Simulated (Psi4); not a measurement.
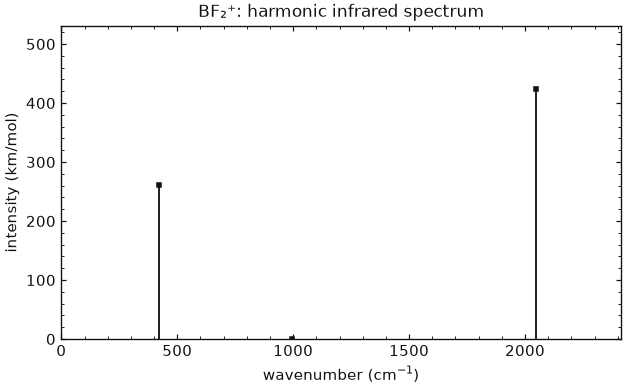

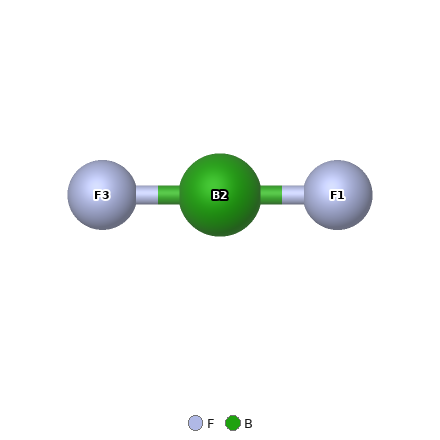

Infrared spectrum of BF₂⁺, SMILES F[B+]F. Unscaled harmonic wavenumbers and double-harmonic intensities, TPSS/def2-SVP, Psi4 1.11, at a geometry relaxed at this level, isolated molecule. Modes within 2 cm⁻¹ of each other count as one line, with their intensities summed.

List the modes.

Answer.
```csv
cm⁻¹,km/mol
422.3 (×2),261.4
996.7,0.0
2048.1,424.5
```

Note: double-zeta basis.

Time and hardware: the Psi4 run behind this (3 atoms in its input) took 52 s of wall time on one thread of Intel Xeon Platinum 8488C (Sapphire Rapids). The host was shared with other jobs.
